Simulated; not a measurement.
## Molecular dynamics, with input and output: AlH4OF (part 1 of 3)

The run: molecular dynamics of AlH4OF. Method and program: RKS B3LYP-D4/def2-SVP.

It belongs to a series of runs on one base structure; here: dynamics from the highest image of the converged band. Figures and captions count atoms from 1; the log counts them from 0 in places.

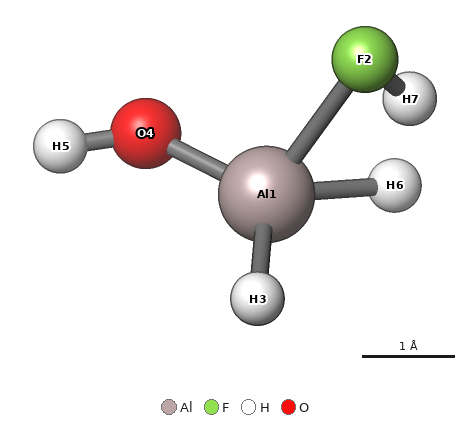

Figure 1. The starting structure (ball-and-stick view, seen at a tilt; atoms are numbered from 1 in the order of the input). Sticks mark near contacts. Bond lengths as drawn: Al–F 1.96 Å, Al–H 1.57 to 1.68 Å, Al–O 1.70 Å, F–H 1.05 Å and H–O 0.96 Å.

The input:
```yaml
crystal:
  periodic: [false, false, false]
  atoms:
    - { symbol: Al, position_ang: [-0.109725, 0.31235, -0.040785] }
    - { symbol: F, position_ang: [0.028104, 0.152723, 1.909075] }
    - { symbol: H, position_ang: [1.228703, -0.171833, -0.710819] }
    - { symbol: O, position_ang: [-1.666532, -0.202294, -0.498711] }
    - { symbol: H, position_ang: [-1.906009, -0.906761, -1.105217] }
    - { symbol: H, position_ang: [-0.159196, 1.866923, 0.606638] }
    - { symbol: H, position_ang: [-0.063844, 1.161791, 1.649517] }
basis:
  gaussian: { orbitals: def2-SVP }
hamiltonian:
  xc: b3lyp
  dispersion: d4
md:
  timestep: 0.5
  n_steps: 200
  ensemble: nve
  temperature: 100.0
  initial_velocities: maxwell_boltzmann
  seed: 9301
```

Hardware: 1 thread of Intel Xeon (Sapphire Rapids), 32 GiB of memory available, shared host.

Command:
```bash
dft run input.yaml --threads 1 --pin off --max-ram 2048MiB --backend cpu --events-out ev --progress --plain --runs-dir out
```

The program's output:
```
Engine: dft, x86_64-unknown-linux-gnu
Functional definition: B3LYP
  parameter a0 = 0.2
  parameter ax = 0.72
  parameter ac = 0.81
  exchange = (1 - a0 - ax)*slater_x + ax*b88_x + a0*exact_x
  correlation = (1 - ac)*vwn_rpa_c + ac*lyp_c
671 factors; integrals over basis functions are off by at most 3.5e-4 eV
mean field evaluation 1: about -11416.0861 eV, gradient 5.9e1 eV
mean field evaluation 2: about -11394.0446 eV, gradient 1.2e2 eV
mean field evaluation 4: about -11421.9266 eV, gradient 8.2e0 eV
mean field evaluation 8: about -11422.0329 eV, gradient 2.1e-2 eV
mean field -11422.03293963 eV, -419.7519683994 hartree, gradient 1.7e-5 eV, S^2 0.000000; 0 other end points of the search recorded, 0 dependent functions left out
the calculation of the forces begins
reference -11422.03316498 eV, -419.7519766810 hartree; 17, 17 occupied and 49, 49 virtual orbitals, 671 factors
md step     0: t =     0.00 fs  T =   100.0 K  F+E_penalty+E_count = -11422.16218291 eV  E_kin = 0.064630 eV  conserved = -11422.09755291 eV  (22 SCF iters)
these checks for a lower state are left out or cut short: starts, cluster_reference, orbital_swaps, neighbouring_geometries, increment
671 factors; integrals over basis functions are off by at most 3.5e-4 eV
mean field evaluation 16: about -11422.0244 eV, gradient 8.4e-4 eV
mean field -11422.03220701 eV, -419.7519414762 hartree, gradient 5.9e-5 eV, S^2 0.000000; 0 other end points of the search recorded, 0 dependent functions left out
the calculation of the forces begins
reference -11422.03243218 eV, -419.7519497511 hartree; 17, 17 occupied and 49, 49 virtual orbitals, 671 factors
md step     1: t =     0.50 fs  T =    99.0 K  F+E_penalty+E_count = -11422.16150239 eV  E_kin = 0.063968 eV  conserved = -11422.09753402 eV  (25 SCF iters)
[... from here on the SCF iterations and repeated set-up lines of each step are left out, up to the last step ...]
md step     2: t =     1.00 fs  T =    96.3 K  F+E_penalty+E_count = -11422.15974015 eV  E_kin = 0.062251 eV  conserved = -11422.09748872 eV  (25 SCF iters)
md step     3: t =     1.50 fs  T =    93.1 K  F+E_penalty+E_count = -11422.15758698 eV  E_kin = 0.060146 eV  conserved = -11422.09744147 eV  (24 SCF iters)
md step     4: t =     2.00 fs  T =    90.3 K  F+E_penalty+E_count = -11422.15576207 eV  E_kin = 0.058343 eV  conserved = -11422.09741956 eV  (25 SCF iters)
md step     5: t =     2.50 fs  T =    88.4 K  F+E_penalty+E_count = -11422.15459932 eV  E_kin = 0.057164 eV  conserved = -11422.09743540 eV  (24 SCF iters)
md step     6: t =     3.00 fs  T =    87.2 K  F+E_penalty+E_count = -11422.15386052 eV  E_kin = 0.056383 eV  conserved = -11422.09747785 eV  (24 SCF iters)
md step     7: t =     3.50 fs  T =    85.7 K  F+E_penalty+E_count = -11422.15290320 eV  E_kin = 0.055383 eV  conserved = -11422.09752003 eV  (25 SCF iters)
md step     8: t =     4.00 fs  T =    82.9 K  F+E_penalty+E_count = -11422.15108744 eV  E_kin = 0.053550 eV  conserved = -11422.09753700 eV  (25 SCF iters)
md step     9: t =     4.50 fs  T =    78.3 K  F+E_penalty+E_count = -11422.14815751 eV  E_kin = 0.050638 eV  conserved = -11422.09751997 eV  (24 SCF iters)
md step    10: t =     5.00 fs  T =    72.6 K  F+E_penalty+E_count = -11422.14438163 eV  E_kin = 0.046903 eV  conserved = -11422.09747864 eV  (25 SCF iters)
md step    11: t =     5.50 fs  T =    66.5 K  F+E_penalty+E_count = -11422.14040650 eV  E_kin = 0.042973 eV  conserved = -11422.09743358 eV  (22 SCF iters)
md step    12: t =     6.00 fs  T =    61.2 K  F+E_penalty+E_count = -11422.13693805 eV  E_kin = 0.039533 eV  conserved = -11422.09740550 eV  (21 SCF iters)
md step    13: t =     6.50 fs  T =    57.3 K  F+E_penalty+E_count = -11422.13441690 eV  E_kin = 0.037011 eV  conserved = -11422.09740633 eV  (22 SCF iters)
md step    14: t =     7.00 fs  T =    54.8 K  F+E_penalty+E_count = -11422.13282999 eV  E_kin = 0.035395 eV  conserved = -11422.09743481 eV  (22 SCF iters)
md step    15: t =     7.50 fs  T =    53.0 K  F+E_penalty+E_count = -11422.13173114 eV  E_kin = 0.034254 eV  conserved = -11422.09747685 eV  (22 SCF iters)
md step    16: t =     8.00 fs  T =    51.0 K  F+E_penalty+E_count = -11422.13046403 eV  E_kin = 0.032953 eV  conserved = -11422.09751080 eV  (22 SCF iters)
md step    17: t =     8.50 fs  T =    47.9 K  F+E_penalty+E_count = -11422.12850178 eV  E_kin = 0.030985 eV  conserved = -11422.09751687 eV  (21 SCF iters)
md step    18: t =     9.00 fs  T =    43.7 K  F+E_penalty+E_count = -11422.12575101 eV  E_kin = 0.028263 eV  conserved = -11422.09748850 eV  (23 SCF iters)
md step    19: t =     9.50 fs  T =    39.0 K  F+E_penalty+E_count = -11422.12264920 eV  E_kin = 0.025211 eV  conserved = -11422.09743839 eV  (21 SCF iters)
md step    20: t =    10.00 fs  T =    34.9 K  F+E_penalty+E_count = -11422.11996393 eV  E_kin = 0.022570 eV  conserved = -11422.09739402 eV  (22 SCF iters)
md step    21: t =    10.50 fs  T =    32.5 K  F+E_penalty+E_count = -11422.11837233 eV  E_kin = 0.020991 eV  conserved = -11422.09738139 eV  (22 SCF iters)
md step    22: t =    11.00 fs  T =    32.0 K  F+E_penalty+E_count = -11422.11806710 eV  E_kin = 0.020659 eV  conserved = -11422.09740760 eV  (21 SCF iters)
md step    23: t =    11.50 fs  T =    32.8 K  F+E_penalty+E_count = -11422.11864890 eV  E_kin = 0.021193 eV  conserved = -11422.09745592 eV  (22 SCF iters)
md step    24: t =    12.00 fs  T =    33.9 K  F+E_penalty+E_count = -11422.11937851 eV  E_kin = 0.021881 eV  conserved = -11422.09749744 eV  (21 SCF iters)
md step    25: t =    12.50 fs  T =    34.2 K  F+E_penalty+E_count = -11422.11961573 eV  E_kin = 0.022106 eV  conserved = -11422.09750974 eV  (21 SCF iters)
md step    26: t =    13.00 fs  T =    33.5 K  F+E_penalty+E_count = -11422.11916552 eV  E_kin = 0.021677 eV  conserved = -11422.09748870 eV  (21 SCF iters)
md step    27: t =    13.50 fs  T =    32.3 K  F+E_penalty+E_count = -11422.11834755 eV  E_kin = 0.020900 eV  conserved = -11422.09744784 eV  (22 SCF iters)
md step    28: t =    14.00 fs  T =    31.5 K  F+E_penalty+E_count = -11422.11779208 eV  E_kin = 0.020383 eV  conserved = -11422.09740897 eV  (21 SCF iters)
md step    29: t =    14.50 fs  T =    32.0 K  F+E_penalty+E_count = -11422.11810182 eV  E_kin = 0.020711 eV  conserved = -11422.09739121 eV  (22 SCF iters)
md step    30: t =    15.00 fs  T =    34.3 K  F+E_penalty+E_count = -11422.11955161 eV  E_kin = 0.022148 eV  conserved = -11422.09740316 eV  (22 SCF iters)
md step    31: t =    15.50 fs  T =    37.9 K  F+E_penalty+E_count = -11422.12195240 eV  E_kin = 0.024513 eV  conserved = -11422.09743980 eV  (22 SCF iters)
md step    32: t =    16.00 fs  T =    42.2 K  F+E_penalty+E_count = -11422.12473116 eV  E_kin = 0.027247 eV  conserved = -11422.09748418 eV  (22 SCF iters)
md step    33: t =    16.50 fs  T =    45.9 K  F+E_penalty+E_count = -11422.12719795 eV  E_kin = 0.029684 eV  conserved = -11422.09751407 eV  (24 SCF iters)
md step    34: t =    17.00 fs  T =    48.6 K  F+E_penalty+E_count = -11422.12889336 eV  E_kin = 0.031381 eV  conserved = -11422.09751212 eV  (25 SCF iters)
md step    35: t =    17.50 fs  T =    50.1 K  F+E_penalty+E_count = -11422.12985373 eV  E_kin = 0.032377 eV  conserved = -11422.09747632 eV  (25 SCF iters)
md step    36: t =    18.00 fs  T =    51.4 K  F+E_penalty+E_count = -11422.13063561 eV  E_kin = 0.033212 eV  conserved = -11422.09742392 eV  (25 SCF iters)
md step    37: t =    18.50 fs  T =    53.6 K  F+E_penalty+E_count = -11422.13204609 eV  E_kin = 0.034663 eV  conserved = -11422.09738344 eV  (25 SCF iters)
md step    38: t =    19.00 fs  T =    57.8 K  F+E_penalty+E_count = -11422.13470720 eV  E_kin = 0.037330 eV  conserved = -11422.09737711 eV  (24 SCF iters)
md step    39: t =    19.50 fs  T =    63.9 K  F+E_penalty+E_count = -11422.13871933 eV  E_kin = 0.041314 eV  conserved = -11422.09740566 eV  (24 SCF iters)
md step    40: t =    20.00 fs  T =    71.5 K  F+E_penalty+E_count = -11422.14364974 eV  E_kin = 0.046201 eV  conserved = -11422.09744830 eV  (25 SCF iters)
md step    41: t =    20.50 fs  T =    79.5 K  F+E_penalty+E_count = -11422.14885100 eV  E_kin = 0.051375 eV  conserved = -11422.09747584 eV  (25 SCF iters)
md step    42: t =    21.00 fs  T =    87.3 K  F+E_penalty+E_count = -11422.15389960 eV  E_kin = 0.056429 eV  conserved = -11422.09747036 eV  (25 SCF iters)
md step    43: t =    21.50 fs  T =    95.1 K  F+E_penalty+E_count = -11422.15887982 eV  E_kin = 0.061447 eV  conserved = -11422.09743259 eV  (25 SCF iters)
md step    44: t =    22.00 fs  T =   103.7 K  F+E_penalty+E_count = -11422.16438072 eV  E_kin = 0.067002 eV  conserved = -11422.09737902 eV  (24 SCF iters)
md step    45: t =    22.50 fs  T =   114.4 K  F+E_penalty+E_count = -11422.17124690 eV  E_kin = 0.073915 eV  conserved = -11422.09733168 eV  (24 SCF iters)
md step    46: t =    23.00 fs  T =   128.3 K  F+E_penalty+E_count = -11422.18023670 eV  E_kin = 0.082929 eV  conserved = -11422.09730782 eV  (25 SCF iters)
md step    47: t =    23.50 fs  T =   146.1 K  F+E_penalty+E_count = -11422.19175001 eV  E_kin = 0.094436 eV  conserved = -11422.09731407 eV  (25 SCF iters)
md step    48: t =    24.00 fs  T =   167.7 K  F+E_penalty+E_count = -11422.20573021 eV  E_kin = 0.108387 eV  conserved = -11422.09734343 eV  (25 SCF iters)
md step    49: t =    24.50 fs  T =   192.5 K  F+E_penalty+E_count = -11422.22177576 eV  E_kin = 0.124397 eV  conserved = -11422.09737870 eV  (23 SCF iters)
md step    50: t =    25.00 fs  T =   219.7 K  F+E_penalty+E_count = -11422.23941429 eV  E_kin = 0.142015 eV  conserved = -11422.09739949 eV  (22 SCF iters)
md step    51: t =    25.50 fs  T =   249.2 K  F+E_penalty+E_count = -11422.25842558 eV  E_kin = 0.161034 eV  conserved = -11422.09739168 eV  (24 SCF iters)
md step    52: t =    26.00 fs  T =   281.1 K  F+E_penalty+E_count = -11422.27905824 eV  E_kin = 0.181702 eV  conserved = -11422.09735625 eV  (24 SCF iters, 3 dispersion substeps)
md step    53: t =    26.50 fs  T =   316.7 K  F+E_penalty+E_count = -11422.30200674 eV  E_kin = 0.204696 eV  conserved = -11422.09731093 eV  (26 SCF iters, 3 dispersion substeps)
md step    54: t =    27.00 fs  T =   357.2 K  F+E_penalty+E_count = -11422.32813206 eV  E_kin = 0.230851 eV  conserved = -11422.09728056 eV  (27 SCF iters, 3 dispersion substeps)
md step    55: t =    27.50 fs  T =   403.5 K  F+E_penalty+E_count = -11422.35807714 eV  E_kin = 0.260797 eV  conserved = -11422.09728063 eV  (27 SCF iters, 3 dispersion substeps)
md step    56: t =    28.00 fs  T =   456.0 K  F+E_penalty+E_count = -11422.39202078 eV  E_kin = 0.294714 eV  conserved = -11422.09730695 eV  (27 SCF iters, 3 dispersion substeps)
md step    57: t =    28.50 fs  T =   514.3 K  F+E_penalty+E_count = -11422.42972226 eV  E_kin = 0.332381 eV  conserved = -11422.09734109 eV  (27 SCF iters, 3 dispersion substeps)
md step    58: t =    29.00 fs  T =   577.8 K  F+E_penalty+E_count = -11422.47078275 eV  E_kin = 0.373416 eV  conserved = -11422.09736637 eV  (27 SCF iters, 3 dispersion substeps)
md step    59: t =    29.50 fs  T =   646.0 K  F+E_penalty+E_count = -11422.51489065 eV  E_kin = 0.417510 eV  conserved = -11422.09738020 eV  (23 SCF iters, 3 dispersion substeps)
md step    60: t =    30.00 fs  T =   718.7 K  F+E_penalty+E_count = -11422.56186864 eV  E_kin = 0.464476 eV  conserved = -11422.09739258 eV  (27 SCF iters, 3 dispersion substeps)
md step    61: t =    30.50 fs  T =   795.5 K  F+E_penalty+E_count = -11422.61153562 eV  E_kin = 0.514120 eV  conserved = -11422.09741534 eV  (26 SCF iters, 3 dispersion substeps)
md step    62: t =    31.00 fs  T =   875.9 K  F+E_penalty+E_count = -11422.66353889 eV  E_kin = 0.566086 eV  conserved = -11422.09745250 eV  (27 SCF iters, 3 dispersion substeps)
md step    63: t =    31.50 fs  T =   959.0 K  F+E_penalty+E_count = -11422.71729637 eV  E_kin = 0.619797 eV  conserved = -11422.09749929 eV  (27 SCF iters, 3 dispersion substeps)
md step    64: t =    32.00 fs  T =  1043.7 K  F+E_penalty+E_count = -11422.77207027 eV  E_kin = 0.674523 eV  conserved = -11422.09754728 eV  (27 SCF iters, 3 dispersion substeps)
md step    65: t =    32.50 fs  T =  1128.8 K  F+E_penalty+E_count = -11422.82710297 eV  E_kin = 0.729514 eV  conserved = -11422.09758904 eV  (26 SCF iters, 3 dispersion substeps)
md step    66: t =    33.00 fs  T =  1213.2 K  F+E_penalty+E_count = -11422.88174050 eV  E_kin = 0.784120 eV  conserved = -11422.09762071 eV  (27 SCF iters, 3 dispersion substeps)
md step    67: t =    33.50 fs  T =  1296.4 K  F+E_penalty+E_count = -11422.93550303 eV  E_kin = 0.837861 eV  conserved = -11422.09764224 eV  (27 SCF iters, 3 dispersion substeps)
md step    68: t =    34.00 fs  T =  1377.7 K  F+E_penalty+E_count = -11422.98808661 eV  E_kin = 0.890427 eV  conserved = -11422.09765964 eV  (27 SCF iters, 3 dispersion substeps)
md step    69: t =    34.50 fs  T =  1456.9 K  F+E_penalty+E_count = -11423.03927397 eV  E_kin = 0.941590 eV  conserved = -11422.09768404 eV  (26 SCF iters, 3 dispersion substeps)
md step    70: t =    35.00 fs  T =  1533.4 K  F+E_penalty+E_count = -11423.08876327 eV  E_kin = 0.991037 eV  conserved = -11422.09772676 eV  (27 SCF iters, 3 dispersion substeps)
md step    71: t =    35.50 fs  T =  1606.4 K  F+E_penalty+E_count = -11423.13599980 eV  E_kin = 1.038212 eV  conserved = -11422.09778811 eV  (27 SCF iters, 3 dispersion substeps)
md step    72: t =    36.00 fs  T =  1674.6 K  F+E_penalty+E_count = -11423.18017152 eV  E_kin = 1.082320 eV  conserved = -11422.09785139 eV  (26 SCF iters, 3 dispersion substeps)
md step    73: t =    36.50 fs  T =  1736.9 K  F+E_penalty+E_count = -11423.22045003 eV  E_kin = 1.122557 eV  conserved = -11422.09789279 eV  (26 SCF iters, 3 dispersion substeps)
md step    74: t =    37.00 fs  T =  1792.4 K  F+E_penalty+E_count = -11423.25632102 eV  E_kin = 1.158416 eV  conserved = -11422.09790492 eV  (27 SCF iters, 3 dispersion substeps)
md step    75: t =    37.50 fs  T =  1840.9 K  F+E_penalty+E_count = -11423.28766778 eV  E_kin = 1.189759 eV  conserved = -11422.09790837 eV  (27 SCF iters, 3 dispersion substeps)
md step    76: t =    38.00 fs  T =  1882.3 K  F+E_penalty+E_count = -11423.31445260 eV  E_kin = 1.216518 eV  conserved = -11422.09793454 eV  (26 SCF iters, 3 dispersion substeps)
md step    77: t =    38.50 fs  T =  1916.0 K  F+E_penalty+E_count = -11423.33627439 eV  E_kin = 1.238284 eV  conserved = -11422.09799039 eV  (22 SCF iters, 3 dispersion substeps)
md step    78: t =    39.00 fs  T =  1940.6 K  F+E_penalty+E_count = -11423.35228602 eV  E_kin = 1.254235 eV  conserved = -11422.09805057 eV  (27 SCF iters, 3 dispersion substeps)
md step    79: t =    39.50 fs  T =  1955.0 K  F+E_penalty+E_count = -11423.36159055 eV  E_kin = 1.263510 eV  conserved = -11422.09808099 eV  (27 SCF iters, 3 dispersion substeps)
md step    80: t =    40.00 fs  T =  1958.4 K  F+E_penalty+E_count = -11423.36375477 eV  E_kin = 1.265685 eV  conserved = -11422.09807009 eV  (27 SCF iters, 3 dispersion substeps)
md step    81: t =    40.50 fs  T =  1951.0 K  F+E_penalty+E_count = -11423.35899428 eV  E_kin = 1.260961 eV  conserved = -11422.09803303 eV  (27 SCF iters, 3 dispersion substeps)
md step    82: t =    41.00 fs  T =  1934.0 K  F+E_penalty+E_count = -11423.34794732 eV  E_kin = 1.249952 eV  conserved = -11422.09799502 eV  (26 SCF iters, 3 dispersion substeps)
md step    83: t =    41.50 fs  T =  1908.3 K  F+E_penalty+E_count = -11423.33128888 eV  E_kin = 1.233318 eV  conserved = -11422.09797099 eV  (27 SCF iters, 3 dispersion substeps)
md step    84: t =    42.00 fs  T =  1874.6 K  F+E_penalty+E_count = -11423.30949146 eV  E_kin = 1.211533 eV  conserved = -11422.09795880 eV  (24 SCF iters, 3 dispersion substeps)
md step    85: t =    42.50 fs  T =  1833.4 K  F+E_penalty+E_count = -11423.28284905 eV  E_kin = 1.184906 eV  conserved = -11422.09794300 eV  (23 SCF iters, 3 dispersion substeps)
md step    86: t =    43.00 fs  T =  1785.2 K  F+E_penalty+E_count = -11423.25170260 eV  E_kin = 1.153798 eV  conserved = -11422.09790429 eV  (24 SCF iters, 3 dispersion substeps)
md step    87: t =    43.50 fs  T =  1731.2 K  F+E_penalty+E_count = -11423.21672888 eV  E_kin = 1.118900 eV  conserved = -11422.09782871 eV  (23 SCF iters, 3 dispersion substeps)
md step    88: t =    44.00 fs  T =  1673.3 K  F+E_penalty+E_count = -11423.17915741 eV  E_kin = 1.081443 eV  conserved = -11422.09771438 eV  (23 SCF iters, 3 dispersion substeps)
md step    89: t =    44.50 fs  T =  1614.1 K  F+E_penalty+E_count = -11423.14079723 eV  E_kin = 1.043219 eV  conserved = -11422.09757816 eV  (23 SCF iters, 3 dispersion substeps)
md step    90: t =    45.00 fs  T =  1557.0 K  F+E_penalty+E_count = -11423.10376792 eV  E_kin = 1.006311 eV  conserved = -11422.09745662 eV  (24 SCF iters, 3 dispersion substeps)
md step    91: t =    45.50 fs  T =  1504.8 K  F+E_penalty+E_count = -11423.06995357 eV  E_kin = 0.972569 eV  conserved = -11422.09738473 eV  (23 SCF iters, 3 dispersion substeps)
md step    92: t =    46.00 fs  T =  1459.3 K  F+E_penalty+E_count = -11423.04048850 eV  E_kin = 0.943121 eV  conserved = -11422.09736755 eV  (27 SCF iters, 3 dispersion substeps)
md step    93: t =    46.50 fs  T =  1420.9 K  F+E_penalty+E_count = -11423.01569444 eV  E_kin = 0.918322 eV  conserved = -11422.09737206 eV  (26 SCF iters, 3 dispersion substeps)
md step    94: t =    47.00 fs  T =  1389.8 K  F+E_penalty+E_count = -11422.99557894 eV  E_kin = 0.898225 eV  conserved = -11422.09735438 eV  (27 SCF iters, 3 dispersion substeps)
md step    95: t =    47.50 fs  T =  1366.5 K  F+E_penalty+E_count = -11422.98048892 eV  E_kin = 0.883192 eV  conserved = -11422.09729677 eV  (23 SCF iters, 3 dispersion substeps)
md step    96: t =    48.00 fs  T =  1352.5 K  F+E_penalty+E_count = -11422.97135926 eV  E_kin = 0.874136 eV  conserved = -11422.09722326 eV  (27 SCF iters, 3 dispersion substeps)
md step    97: t =    48.50 fs  T =  1349.5 K  F+E_penalty+E_count = -11422.96934584 eV  E_kin = 0.872166 eV  conserved = -11422.09717944 eV  (27 SCF iters, 3 dispersion substeps)
md step    98: t =    49.00 fs  T =  1358.4 K  F+E_penalty+E_count = -11422.97512372 eV  E_kin = 0.877921 eV  conserved = -11422.09720230 eV  (27 SCF iters, 3 dispersion substeps)
md step    99: t =    49.50 fs  T =  1378.6 K  F+E_penalty+E_count = -11422.98831010 eV  E_kin = 0.891010 eV  conserved = -11422.09730054 eV  (27 SCF iters, 3 dispersion substeps)
md step   100: t =    50.00 fs  T =  1407.8 K  F+E_penalty+E_count = -11423.00733236 eV  E_kin = 0.909882 eV  conserved = -11422.09745059 eV  (27 SCF iters, 3 dispersion substeps)
md step   101: t =    50.50 fs  T =  1442.4 K  F+E_penalty+E_count = -11423.02980389 eV  E_kin = 0.932201 eV  conserved = -11422.09760320 eV  (27 SCF iters, 3 dispersion substeps)
md step   102: t =    51.00 fs  T =  1478.5 K  F+E_penalty+E_count = -11423.05326673 eV  E_kin = 0.955558 eV  conserved = -11422.09770849 eV  (27 SCF iters, 3 dispersion substeps)
md step   103: t =    51.50 fs  T =  1513.6 K  F+E_penalty+E_count = -11423.07597495 eV  E_kin = 0.978237 eV  conserved = -11422.09773771 eV  (26 SCF iters, 3 dispersion substeps)
md step   104: t =    52.00 fs  T =  1546.7 K  F+E_penalty+E_count = -11423.09733422 eV  E_kin = 0.999629 eV  conserved = -11422.09770542 eV  (27 SCF iters, 3 dispersion substeps)
md step   105: t =    52.50 fs  T =  1578.2 K  F+E_penalty+E_count = -11423.11767609 eV  E_kin = 1.020008 eV  conserved = -11422.09766853 eV  (27 SCF iters, 3 dispersion substeps)
```

Time and hardware: the B3LYP-D4/def2-SVP dynamics run behind this (7 atoms in its input) took 4.8 min on one thread of Intel Xeon Platinum 8488C (Sapphire Rapids). The machine was shared, so the time is rough. The program was a development build.
